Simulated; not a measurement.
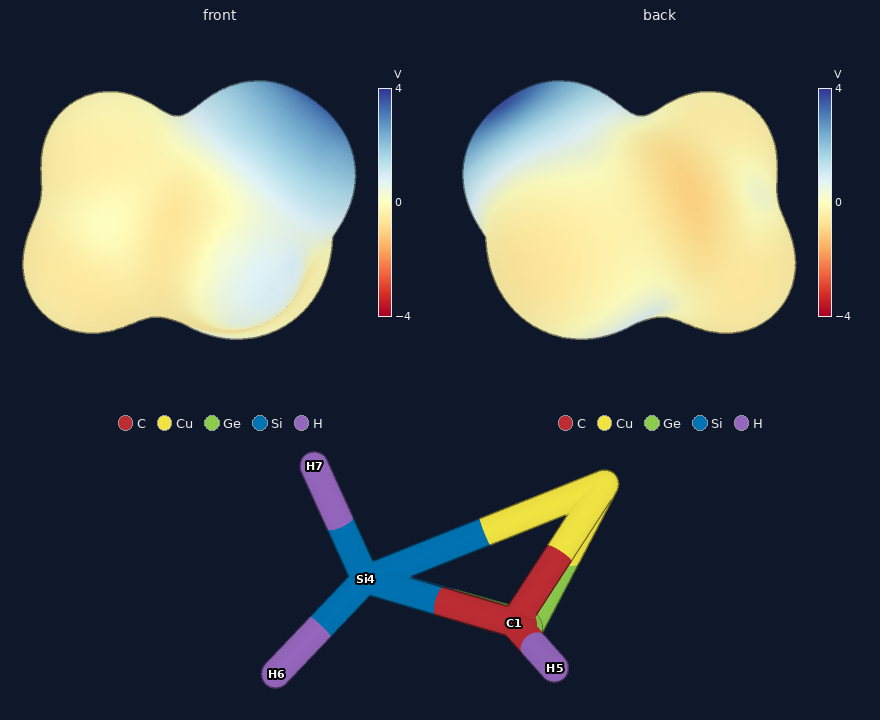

The picture shows: CH₃CuGeSi. The electrostatic potential painted on the density surface at 0.002 e/bohr³, seen from the front and from behind; the colour scale runs from red (negative) to blue (positive). The bare structure is drawn below in the same view.

Geometry: r2SCAN-D4/def2-SVP.

All numbers below come from isolated molecule in a Gaussian basis; Kohn-Sham density functional theory, functional PBE0.

```xyz
7

C    -0.7682    2.4364   -0.5534
Cu   -1.3874    2.1086    1.2416
Ge    0.1585    0.7363   -0.0565
Si    0.9775    3.0015   -0.2698
H    -1.6367    2.7310   -1.1655
H     1.7378    3.2940   -1.5257
H     1.2525    4.0815    0.7322
```

Question: Which sites attract a positive test charge, and which a negative one?

Answer: A positive charge is drawn to the negative regions and a negative charge to the positive ones. The most negative region (about −1.0 V) lies over H7, the most positive (about +3.5 V) over Cu2.

Question: How polar is the molecule by this calculation?

Answer: Its dipole moment is 3.96 D.

Timing: the run behind this (7 atoms in its input) took 6.6 s of wall time on 2 threads of Intel Xeon 6975P-C (Granite Rapids). The command was `dft run input.yaml --threads 2 --pin off --max-ram 4350MiB --events-out events.jsonl --progress --plain --runs-dir runs`. The host was shared with other jobs. The program was a development build.
